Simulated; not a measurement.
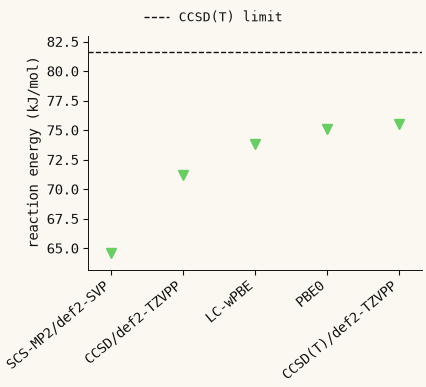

Electronic reaction energy of SiH₂TeOClF (O[Si](F)(Cl)[TeH]) + H₂ ([H][H]) → SiH₃TeOF (O[SiH](F)[TeH]) + HCl (Cl) (SMILES in brackets) at several levels (functionals in def2-TZVPP unless a basis is named), isolated molecules at PBE0-D4 triple-zeta geometries, minima by their frequencies, no zero-point or thermal terms. The line is frozen-core CCSD(T) at the basis limit (MP2 extrapolated from triple and quadruple zeta, plus CCSD(T) less MP2 in a smaller set). The distance of SCS-MP2/def2-SVP, CCSD/def2-TZVPP and CCSD(T)/def2-TZVPP to the limit includes basis error. Core potentials past Kr. The limit lies 6.2 kJ/mol from CCSD(T)/def2-TZVPP, so the line itself is uncertain by a part of that.

**Which level comes closest to the line (CCSD(T) limit), and which misses most?**

Closest CCSD(T)/def2-TZVPP (75.5 kJ/mol), against 81.6 kJ/mol; farthest SCS-MP2/def2-SVP (64.6 kJ/mol).

**Give the values.**

| level | kJ/mol | less CCSD(T) limit |
| --- | --- | --- |
| SCS-MP2/def2-SVP | 64.6 | −17.1 |
| CCSD/def2-TZVPP | 71.2 | −10.4 |
| LC-wPBE | 73.8 | −7.8 |
| PBE0 | 75.1 | −6.5 |
| CCSD(T)/def2-TZVPP | 75.5 | −6.2 |
| CCSD(T) limit | 81.6 | 0.0 |

Note: outer-core shells are correlated without core-valence functions, which makes the correlated values less sure; spin-orbit coupling is left out, and with Te it can shift these values.
